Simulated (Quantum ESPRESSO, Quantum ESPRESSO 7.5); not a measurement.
# 1T-BiTeBr, 1 layer: a series in the field along the normal

Aim: how the results for 1T-BiTeBr, 1 layer change with the field along the normal.

Calculated with Quantum ESPRESSO 7.5; plane-wave DFT, PBE, GBRV ultrasoft pseudopotentials (geometry by pw.x at PBE-D3(BJ), GBRV ultrasoft).

## (1) Starting point

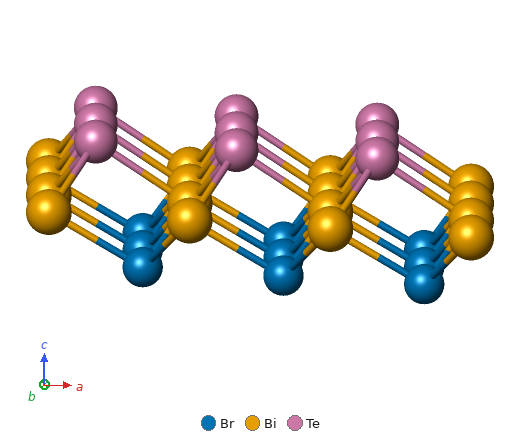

Start, viewed nearly edge on; bromine blue, bismuth orange, tellurium pink. 3×3×1 cells are drawn. Some periodic images of atoms are drawn too.

The cell holds 3 atoms: 1 Br, 1 Bi and 1 Te. Its edges and angles: a = 4.296 Å, b = 4.296 Å, c = 20.111 Å, α = 90.0°, β = 90.0°, γ = 120.0°. It derives from BiTeBr. Vacuum lies along c.

As a file:

```cif
data_structure
_symmetry_space_group_name_H-M 'P 1'
_symmetry_Int_Tables_number 1
_cell_length_a 4.2965
_cell_length_b 4.2965
_cell_length_c 20.1108
_cell_angle_alpha 90.000
_cell_angle_beta 90.000
_cell_angle_gamma 120.000
_cell_volume 321.51
loop_
_atom_site_label
_atom_site_type_symbol
_atom_site_fract_x
_atom_site_fract_y
_atom_site_fract_z
_atom_site_occupancy
Br1 Br 0.66667 0.33333 0.42266 1
Bi2 Bi 0.00000 0.00000 0.49546 1
Te3 Te 0.33333 0.66667 0.57734 1
```

Set-up: Cell and atoms are relaxed without a field with a D3(BJ) correction and then held. Sawtooth field with dipole correction, 17 Å of vacuum in the starting cell, Fermi-Dirac smearing of 0.002 Ry; bands along a path at each field.

Members -0.05, 0.1, -0.1, 0.2, -0.2, 0.3 and -0.3 took the same steps and show in the table alone.

This sheet is a model structure: its symmetry is held, and its stability is not tested here.

## (2) Variable-cell relaxation of the reference

What the set-up leaves free in this member is relaxed.

ref.relax.in

```
&control
  prefix = 'ref.relax'
  outdir = './out'
  pseudo_dir = './pseudo'
  nstep = 80
  forc_conv_thr = 0.0004
  calculation = 'vc-relax'
  etot_conv_thr = 1e-06
/
&system
  ibrav = 0
  nat = 3
  ntyp = 3
  ecutwfc = 50
  ecutrho = 250
  vdw_corr = 'grimme-d3'
  dftd3_version = 4
  occupations = 'smearing'
  smearing = 'fd'
  degauss = 0.004
/
&electrons
  conv_thr = 1e-09
  mixing_beta = 0.4
  electron_maxstep = 120
  mixing_mode = 'plain'
/
&ions
/
&cell
  cell_dofree = '2Dxy'
  press_conv_thr = 0.3
/
ATOMIC_SPECIES
  Br  79.9040  br_pbe_v1.4.uspp.F.UPF
  Bi  208.9804  bi_pbe_v1.uspp.F.UPF
  Te  127.6000  te_pbe_v1.uspp.F.UPF
CELL_PARAMETERS angstrom
  4.29650000000000 0.00000000000000 0.00000000000000
  -2.14825000000000 3.72087814735984 0.00000000000000
  0.00000000000000 0.00000000000000 20.11082310012416
ATOMIC_POSITIONS crystal
  Br  0.666666666700 0.333333333300 0.422657986582
  Bi  0.000000000000 0.000000000000 0.495460861673
  Te  0.333333333300 0.666666666700 0.577342013418
K_POINTS automatic
  6 6 1 0 0 0
```

On the command line:

```
> OMP_NUM_THREADS=1 mpirun -n 4 pw.x -nk 2 -in ref.relax.in > ref.relax.out
```

Log:

```text
Program PWSCF v.7.5 starts
[citation notice left out]

     Parallel version (MPI & OpenMP), running on       4 processor cores
     Number of MPI processes:                 4
     Threads/MPI process:                     1

     MPI processes distributed on     1 nodes
[...]
Current dimensions of program PWSCF are:
     Max number of different atomic species (ntypx) = 10
     Max number of k-points (npk) =  40000
     Max angular momentum in pseudopotentials (lmaxx) =  4
     Message from routine setup:
     using ibrav=0 with symmetry is DISCOURAGED, use correct ibrav instead

     K-points division:     npool     =       2
     R & G space division:  proc/nbgrp/npool/nimage =       2
     Subspace diagonalization in iterative solution of the eigenvalue problem:
     a serial algorithm will be used

     Parallelization info
     --------------------
     sticks:   dense  smooth     PW     G-vecs:    dense   smooth      PW
     Min         571     456    126                72410    51840    7956
     Max         576     457    127                72411    51855    7975
     Sum        1147     913    253               144821   103695   15931

     Using Slab Decomposition

     bravais-lattice index     =            0
     lattice parameter (alat)  =       8.1192  a.u.
     unit-cell volume          =    2169.6352 (a.u.)^3
     number of atoms/cell      =            3
     number of atomic types    =            3
     number of electrons       =        28.00
     number of Kohn-Sham states=           18
     kinetic-energy cutoff     =      50.0000  Ry
     charge density cutoff     =     250.0000  Ry
     scf convergence threshold =      1.0E-09
     mixing beta               =       0.4000
     number of iterations used =            8  plain     mixing
     energy convergence thresh.=      1.0E-06
     force convergence thresh. =      4.0E-04
     press convergence thresh. =      3.0E-01
     Exchange-correlation= SLA  PW   PBE  PBE
                           (   1   4   3   4   0   0   0)
     nstep                     =           80

     celldm(1)=   8.119208  celldm(2)=   0.000000  celldm(3)=   0.000000
     celldm(4)=   0.000000  celldm(5)=   0.000000  celldm(6)=   0.000000

     crystal axes: (cart. coord. in units of alat)
               a(1) = (   1.000000   0.000000   0.000000 )
               a(2) = (  -0.500000   0.866025   0.000000 )
               a(3) = (   0.000000   0.000000   4.680746 )

     reciprocal axes: (cart. coord. in units 2 pi/alat)
               b(1) = (  1.000000  0.577350 -0.000000 )
               b(2) = (  0.000000  1.154701  0.000000 )
               b(3) = (  0.000000 -0.000000  0.213641 )

     PseudoPot. # 1 for Br read from file:
     ./pseudo/br_pbe_v1.4.uspp.F.UPF
     Pseudo is Ultrasoft + core correction, Zval =  7.0
     Generated by new atomic code, or converted to UPF format
     Using radial grid of  879 points,  6 beta functions with:
                l(1) =   0
                l(2) =   0
                l(3) =   1
                l(4) =   1
                l(5) =   2
                l(6) =   2
     Q(r) pseudized with  8 coefficients,  rinner =    1.100   1.100   1.100
                                                       1.100   1.100

     PseudoPot. # 2 for Bi read from file:
     ./pseudo/bi_pbe_v1.uspp.F.UPF
     Pseudo is Ultrasoft + core correction, Zval = 15.0
     Generated by new atomic code, or converted to UPF format
     Using radial grid of  899 points,  6 beta functions with:
                l(1) =   0
                l(2) =   0
                l(3) =   1
                l(4) =   1
                l(5) =   2
                l(6) =   2
     Q(r) pseudized with  6 coefficients,  rinner =    1.000   1.000   1.000
                                                       1.000   1.000

     PseudoPot. # 3 for Te read from file:
     ./pseudo/te_pbe_v1.uspp.F.UPF
     Pseudo is Ultrasoft + core correction, Zval =  6.0
     Generated by new atomic code, or converted to UPF format
     Using radial grid of  891 points,  5 beta functions with:
                l(1) =   0
                l(2) =   0
                l(3) =   1
                l(4) =   1
                l(5) =   2
     Q(r) pseudized with  6 coefficients,  rinner =    1.800   1.800   1.800
                                                       1.800   1.800

     atomic species   valence    mass     pseudopotential
     Br                7.00    79.90400     Br( 1.00)
     Bi               15.00   208.98040     Bi( 1.00)
     Te                6.00   127.60000     Te( 1.00)

      6 Sym. Ops. (no inversion) found

   Cartesian axes

     site n.     atom                  positions (alat units)
         1        Br     tau(   1) = (   0.5000000   0.2886751   1.9783545  )
         2        Bi     tau(   2) = (   0.0000000   0.0000000   2.3191262  )
         3        Te     tau(   3) = (  -0.0000000   0.5773503   2.7023910  )

     --------------------------------------------
     DFT-D3 Dispersion Correction (3-body terms):
     --------------------------------------------
       Reference C6 values for interpolation:

         atom   Coordination number   C6
         Br         0.000           334.26
         Br         0.997           338.48
         Te         0.000           851.07
         Te         0.981           850.20
         Te         1.964           837.16
         Bi         0.000          1235.06
         Bi         0.982          1188.09
         Bi         1.966          1132.10
         Bi         2.950          1067.76

       Values used:

         atom   Coordination number  R0_AB[au]  C6      C8
         Br         2.955            3.181    338.47  21401.43
         Bi         6.049            3.890   1067.76 147315.96
         Te         3.046            3.676    837.16  84978.06

         Molecular C6 ( Ry / a.u.^6 ) =      6384.53

     number of k points=     7  Fermi-Dirac smearing, width (Ry)=  0.0040
                       cart. coord. in units 2pi/alat
        k(    1) = (   0.0000000   0.0000000   0.0000000), wk =   0.0555556
        k(    2) = (   0.0000000   0.1924501   0.0000000), wk =   0.3333333
        k(    3) = (   0.0000000   0.3849002   0.0000000), wk =   0.3333333
        k(    4) = (   0.0000000  -0.5773503   0.0000000), wk =   0.1666667
        k(    5) = (   0.1666667   0.2886751   0.0000000), wk =   0.3333333
        k(    6) = (   0.1666667   0.4811252   0.0000000), wk =   0.6666667
        k(    7) = (   0.3333333   0.5773503   0.0000000), wk =   0.1111111

[...]
number of bfgs steps    =   3
[...]
new trust radius        =       0.1561763551 bohr
[...]
!    total energy              =    -258.78185085 Ry
[...]
Total force =     0.009407     Total SCF correction =     0.000035
[...]
number of bfgs steps    =   4
[...]
new trust radius        =       0.0434742252 bohr
[...]
!    total energy              =    -258.78212709 Ry
[...]
Total force =     0.003755     Total SCF correction =     0.000010
[...]
number of bfgs steps    =   5
[...]
new trust radius        =       0.0140791148 bohr
[...]
!    total energy              =    -258.78220962 Ry
[...]
Total force =     0.002258     Total SCF correction =     0.000024
[...]
number of bfgs steps    =   6
[...]
new trust radius        =       0.0154870263 bohr
[...]
!    total energy              =    -258.78234160 Ry
[...]
Total force =     0.000882     Total SCF correction =     0.000002
[...]
number of bfgs steps    =   7
[...]
new trust radius        =       0.0232305394 bohr
[...]
!    total energy              =    -258.78257787 Ry
[...]
Total force =     0.001483     Total SCF correction =     0.000004
[...]
number of bfgs steps    =   8
[...]
new trust radius        =       0.0348458091 bohr
[...]
!    total energy              =    -258.78285653 Ry
[...]
Total force =     0.003222     Total SCF correction =     0.000011
[...]
number of bfgs steps    =   9
[...]
new trust radius        =       0.0522687137 bohr
[...]
!    total energy              =    -258.78315513 Ry
[...]
Total force =     0.004655     Total SCF correction =     0.000006
[...]
number of bfgs steps    =  10
[...]
new trust radius        =       0.0682899579 bohr
[...]
!    total energy              =    -258.78335239 Ry
[...]
Total force =     0.004688     Total SCF correction =     0.000006
[...]
number of bfgs steps    =  11
[...]
new trust radius        =       0.0095893310 bohr
[...]
!    total energy              =    -258.78339143 Ry
[...]
Total force =     0.003100     Total SCF correction =     0.000018
[...]
number of bfgs steps    =  12
[...]
new trust radius        =       0.0113343509 bohr
[...]
!    total energy              =    -258.78341032 Ry
[...]
Total force =     0.000839     Total SCF correction =     0.000003
[...]
number of bfgs steps    =  13
[...]
new trust radius        =       0.0020917275 bohr
[...]
Self-consistent Calculation

     iteration #  1     ecut=    50.00 Ry     beta= 0.40
     Davidson diagonalization with overlap
     ethr =  1.00E-06,  avg # of iterations =  2.0

     Threshold (ethr) on eigenvalues was too large:
     Diagonalizing with lowered threshold

     Davidson diagonalization with overlap
     ethr =  2.80E-09,  avg # of iterations =  4.9

     negative rho (up, down):  4.444E-02 0.000E+00

     total cpu time spent up to now is      248.8 secs

     total energy              =    -258.78341119 Ry
     estimated scf accuracy    <       0.00000017 Ry

[...]
iteration #  7     ecut=    50.00 Ry     beta= 0.40
[...]
negative rho (up, down):  4.444E-02 0.000E+00

[...]
End of self-consistent calculation

          k = 0.0000 0.0000 0.0000 ( 12835 PWs)   bands (ev):

   -24.7894 -24.7894 -24.7789 -24.7727 -24.7727 -16.5472 -14.0674 -10.4125
    -4.1799  -3.9350  -3.9350  -2.8299  -2.5887  -2.5887  -0.7038   0.2252
     0.2252   2.8105

          k =-0.0000 0.1936 0.0000 ( 12936 PWs)   bands (ev):

   -24.7911 -24.7848 -24.7765 -24.7755 -24.7733 -16.4546 -13.8831 -10.5818
    -4.7875  -4.2861  -4.1803  -3.5124  -2.7927  -2.4662  -0.2091   0.5946
     0.6967   3.1240

          k =-0.0000 0.3871 0.0000 ( 12976 PWs)   bands (ev):

   -24.7962 -24.7811 -24.7768 -24.7732 -24.7700 -16.2590 -13.3786 -11.1261
    -5.8262  -4.8254  -4.6105  -3.5908  -3.0754  -2.9998   0.0302   1.0079
     1.2481   3.2055

          k = 0.0000-0.5807 0.0000 ( 13030 PWs)   bands (ev):

   -24.7993 -24.7833 -24.7761 -24.7698 -24.7668 -16.1554 -12.9400 -11.6228
    -6.2251  -4.9558  -4.8002  -3.6908  -3.2359  -3.1875   0.1488   1.1004
     1.1337   2.9294

          k = 0.1676 0.2903 0.0000 ( 12931 PWs)   bands (ev):

   -24.7923 -24.7814 -24.7790 -24.7748 -24.7708 -16.3098 -13.5316 -10.9476
    -5.3052  -5.2041  -4.3840  -3.5913  -3.3217  -2.5286   0.4019   0.6017
     1.2728   3.4948

          k = 0.1676 0.4839 0.0000 ( 12955 PWs)   bands (ev):

   -24.7944 -24.7812 -24.7791 -24.7734 -24.7673 -16.1578 -12.9475 -11.5913
    -5.9854  -5.3597  -4.9284  -3.7508  -3.3918  -2.8648   0.6043   0.9384
     1.3537   3.5150

[...]
the Fermi energy is    -1.5279 ev

!    total energy              =    -258.78341126 Ry
     estimated scf accuracy    <          3.4E-12 Ry
     smearing contrib. (-TS)   =      -0.00000000 Ry
     internal energy E=F+TS    =    -258.78341126 Ry

     The total energy is F=E-TS. E is the sum of the following terms:
     one-electron contribution =    -713.60250668 Ry
     hartree contribution      =     362.45486688 Ry
     xc contribution           =    -105.14675495 Ry
     ewald contribution        =     197.56546836 Ry
     DFT-D3 Dispersion         =      -0.05448488 Ry

     convergence has been achieved in   7 iterations

     negative rho (up, down):  4.444E-02 0.000E+00

     Forces acting on atoms (cartesian axes, Ry/au):

     atom    1 type  1   force =     0.00000000   -0.00000000   -0.00021513
     atom    2 type  2   force =     0.00000000   -0.00000000    0.00033505
     atom    3 type  3   force =     0.00000000    0.00000000   -0.00011992

     Total force =     0.000416     Total SCF correction =     0.000005

     Computing stress (Cartesian axis) and pressure

     negative rho (up, down):  4.444E-02 0.000E+00
          total   stress  (Ry/bohr**3)                   (kbar)     P=        0.01
   0.00000011   0.00000000   0.00000000            0.02        0.00        0.00
   0.00000000   0.00000011   0.00000000            0.00        0.02        0.00
   0.00000000   0.00000000  -0.00000011            0.00        0.00       -0.02

     Energy error            =      9.4E-07 Ry
     Gradient error          =      3.4E-04 Ry/Bohr
     Cell gradient error     =      1.6E-02 kbar

     bfgs converged in  15 scf cycles and  14 bfgs steps
     (criteria: energy <  1.0E-06 Ry, force <  4.0E-04 Ry/Bohr, cell <  3.0E-01 kbar)

     End of BFGS Geometry Optimization

     Final enthalpy           =    -258.7834112646 Ry

     File ./out/ref.relax.bfgs deleted, as requested
Begin final coordinates
     new unit-cell volume =   2145.02378 a.u.^3 (   317.85973 Ang^3 )
     density =      2.17577 g/cm^3

CELL_PARAMETERS (angstrom)
   4.272061695   0.000000000   0.000000000
  -2.136030848   3.699713955   0.000000000
   0.000000000   0.000000000  20.110823100

ATOMIC_POSITIONS (crystal)
Br               0.6666666667        0.3333333333        0.4081919705
Bi              -0.0000000000       -0.0000000000        0.4996006893
Te               0.3333333333
```

It took 4.8 min on 4 MPI ranks of Arm Neoverse V1, shared host; peak memory 0.83 GiB; 19 min of CPU time.

Relaxation path:

```
step  energy less that of the first step (eV)  largest force (eV/Å)  volume (Å³)
   1                                   0.0000                1.6224       321.51
   2                                  -0.0923                1.3532       323.31
   3                                  -0.1733                1.0755       325.16
   4                                  -0.2591                0.6908       327.73
   5                                  -0.3176                0.1784       331.20
   6                                  -0.3214                0.0763       331.76
   7                                  -0.3225                0.0474       331.52
   8                                  -0.3243                0.0163       330.82
   9                                  -0.3275                0.0271       329.19
  10                                  -0.3313                0.0663       326.76
  11                                  -0.3353                0.0977       323.14
  12                                  -0.3380                0.0961       318.43
  13                                  -0.3386                0.0607       317.77
  14                                  -0.3388                0.0176       317.72
  15                                  -0.3388                0.0086       317.86
  16                                  -0.3389                0.0088       317.86
```

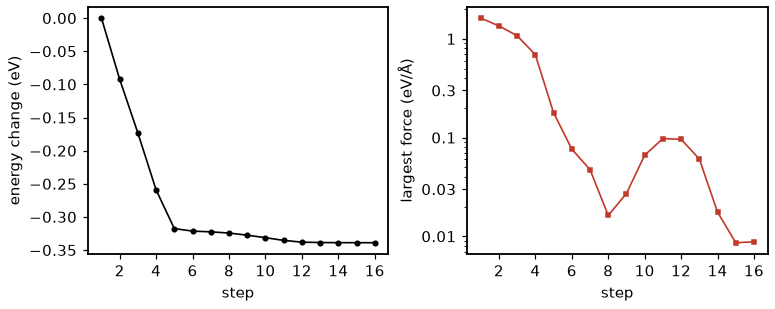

Energy and largest force along the relaxation.

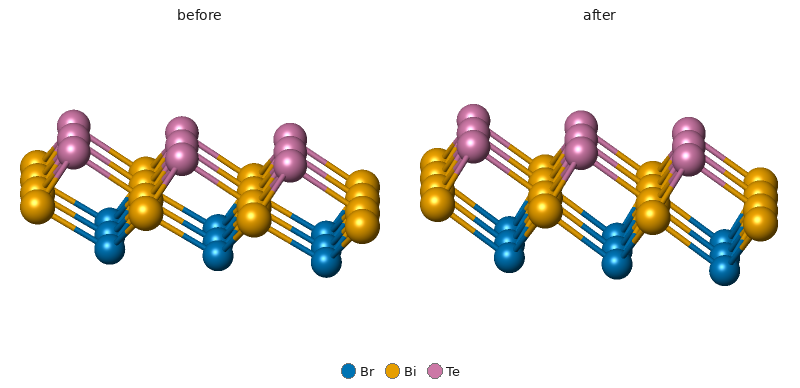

Before and after, at one scale.

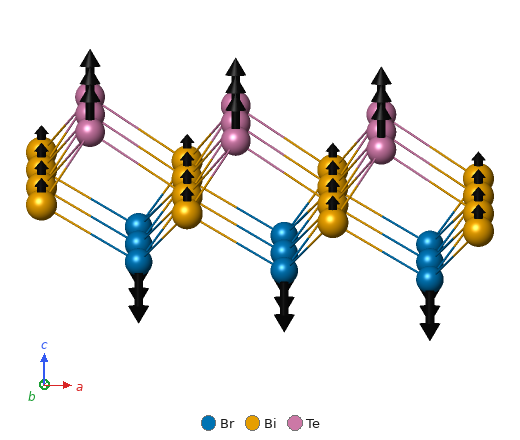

Displacements in the relaxation, exaggerated, measured against the changing cell; the longest in the cell stands for 0.29 Å. 3×3×1 cells are drawn. Some periodic images of atoms are drawn too.

```
cell as run  before  after  change
      a (Å)   4.296  4.272  -0.6 %
      b (Å)   4.296  4.272  -0.6 %
```

The atoms that moved most (Å, along periodic axes as changes of fractional coordinates times the final cell, across vacuum about the mean position):

```
atom     dx     dy      dz  length
 Br1  0.000  0.000  -0.291   0.291
 Te3  0.000  0.000   0.208   0.208
 Bi2  0.000  0.000   0.083   0.083
```

Final coordinates:

```
Br Bi Te
1.0
     4.27206    0.00000    0.00000
    -2.13603    3.69971    0.00000
     0.00000    0.00000   20.11082
Br Bi Te
1 1 1
Direct
  0.66667 0.33333 0.40819
  0.00000 0.00000 0.49960
  0.33333 0.66667 0.58767
```

 The last row is no step: it is a fresh SCF in the final cell with a new plane-wave basis, -0 meV from the row before.

Numbers from this step:

```
free energy  : -3520.9277 eV
Fermi energy : -1.528 eV
```

[end of part 1 of 4]

[Logs are printed without paths, hosts, clocks, repeated set-up lines and the standing remarks that a program may print on its own settings, such as how far it seeks lower states.]

[Hosts, paths, dates, database ids (printed as entryN), source tags and the programs' standing remarks are cut or masked in the printed files.]

[Maps of the electrostatic potential energy from the unnamed code leave out the sawtooth potential of an applied field or a dipole correction, so their vacuum need not be flat; planar profiles and work functions include it.]
